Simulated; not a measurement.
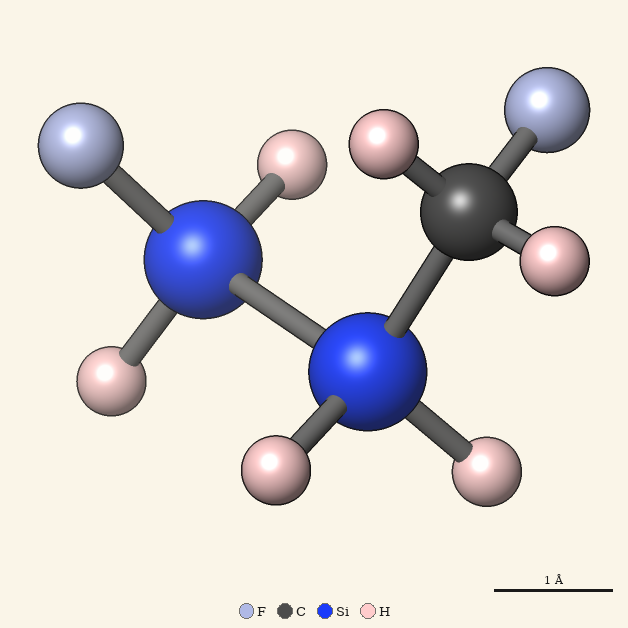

The picture shows a molecular structure as a ball-and-stick model. Every bond is drawn as one stick, whatever its order.

Question: What is the molecular formula?

Answer: CH6F2Si2, 11 atoms: 1 carbon, 6 hydrogen, 2 fluorine and 2 silicon.

Question: Write the SMILES.

Answer: FC[SiH2][SiH2]F

Question: Which point group does it belong to?

Answer: C1.

More results for the same structure follow; atom numbers are the same in all pictures, views and colours differ. The computed structure is the end point of a PBE0-D4/def2-TZVP optimisation.

Shape

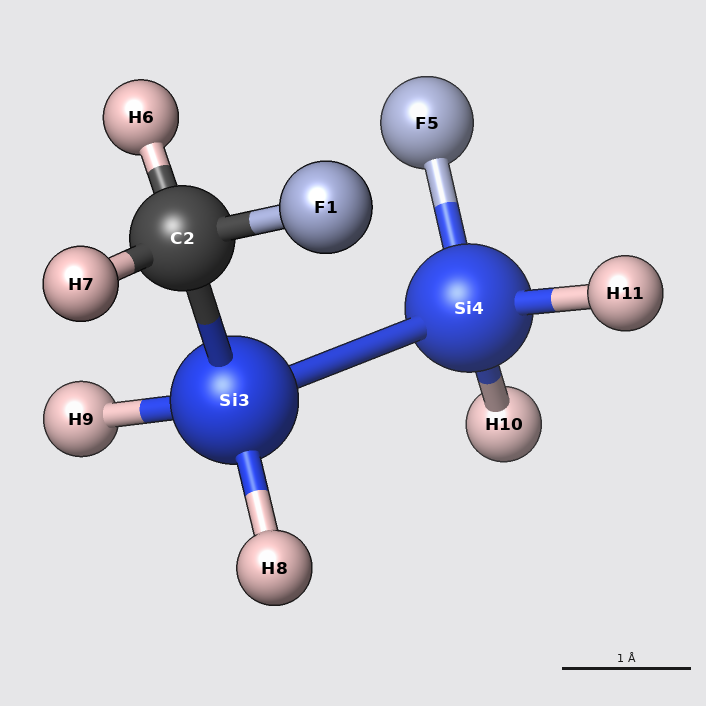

List the bonds and their lengths.

| bond | length (Å) | order |
| --- | --- | --- |
| F1–C2 | 1.391 | single |
| C2–Si3 | 1.901 | single |
| C2–H6 | 1.095 | single |
| C2–H7 | 1.095 | single |
| Si3–Si4 | 2.344 | single |
| Si3–H8 | 1.489 | single |
| Si3–H9 | 1.490 | single |
| Si4–F5 | 1.608 | single |
| Si4–H10 | 1.487 | single |
| Si4–H11 | 1.485 | single |

Vibrations

Harmonic vibrations computed with RKS PBE0-D4/def2-TZVP at a stationary point of the same level.

Question: How many vibrational modes are there, and where do they lie?

Answer: 27 modes: 37, 73, 98, 190, 276, 391, 415, 542, 620, 651, 727, 782, 843, 851, 899, 916, 951, 1059, 1245, 1310, 1465, 2207, 2217, 2221, 2234, 3046, 3100 cm⁻¹.

Electronic properties

Properties computed with RKS CAM-B3LYP-D4/def2-TZVPP.

What does the calculation give?

- HOMO energy (Kohn–Sham orbital): −9.61 eV
- LUMO energy (Kohn–Sham orbital): 0.33 eV
- HOMO–LUMO gap: 9.94 eV
- dispersion correction: −18.8 kJ/mol

Dipole moment

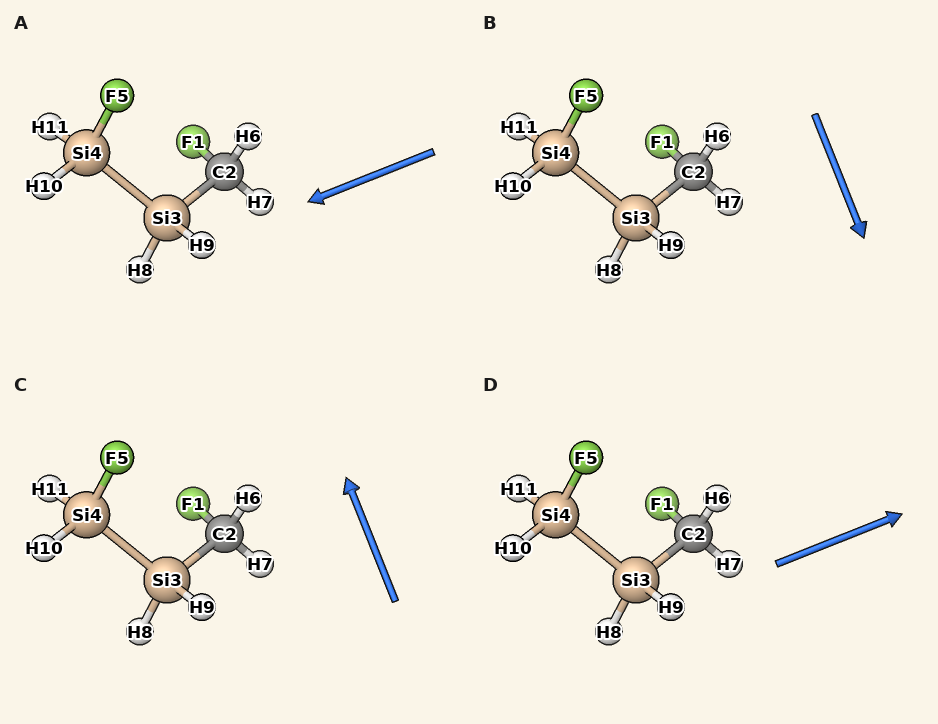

The same molecule four times, each with an arrow. Level of theory: RKS B3LYP-D4/def2-TZVPP.

Question: Which arrow points along the dipole moment, from the negative to the positive end?

Answer: B. The dipole moment is 1.75 D; it points from the side of H11 to the side of H9 (the outermost atoms at the two ends).

Charges

The questions are on Mulliken charges. Level of theory: RKS PBE0-D4/def2-TZVP.

Question: Which atom carries the highest charge (most positive or least negative)?

Answer: Si4 (0.39 e).

Question: And the lowest?

Answer: F5 (−0.32 e).

Give the Mulliken charges atom by atom.

```
atom  value (e)
  F1      −0.23
  C2      −0.09
 Si3       0.06
 Si4       0.39
  F5      −0.32
  H6       0.13
  H7       0.13
  H8      −0.01
  H9      −0.01
 H10      −0.03
 H11      −0.02
```

Mulliken values depend strongly on the basis set and can even reverse the polarity of a bond.

Wall time of the runs with 11 atoms in the input: CAM-B3LYP-D4/def2-TZVPP single point, 6 s; B3LYP-D4/def2-TZVPP single point, 8.5 s; PBE0-D4/def2-TZVP relaxation, 61 s; PBE0-D4/def2-TZVP vibrational analysis, 3.8 min. They ran on 4 threads of Arm Neoverse N1. Each time covers all that its run computed. The hosts were shared, so the times are rough. The program was a development build.
